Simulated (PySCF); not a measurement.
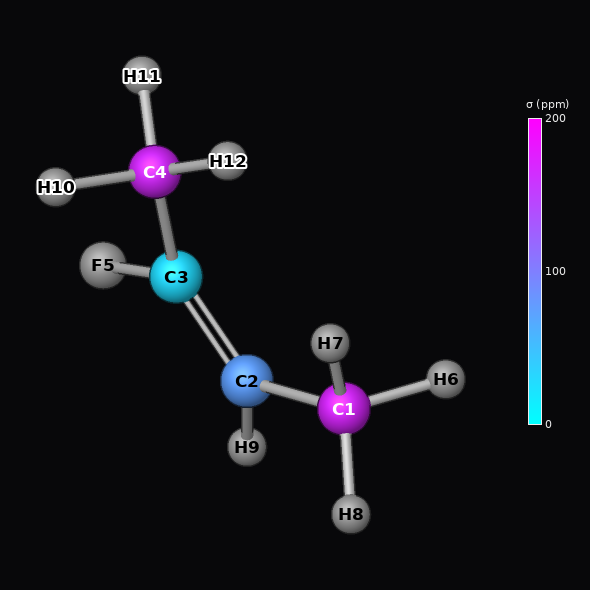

Atoms are coloured by their isotropic NMR shieldings (C only, the others grey). Geometry: a distorted geometry made from a computed GFN2-xTB structure, not a minimum. Level of theory: GIAO PBE0/pcSseg-1 NMR shielding, non-relativistic, gas phase (PySCF 2.14.0).

Give the isotropic NMR shieldings of the C atoms atom by atom.

```csv
atom,σ (ppm)
C1,169.7
C2,74.4
C3,27.5
C4,167.7
```

Run time: the PBE0/pcSseg-1 NMR shielding run behind this (12 atoms in its input) took 8.8 s of wall time on one thread (processor not recorded).
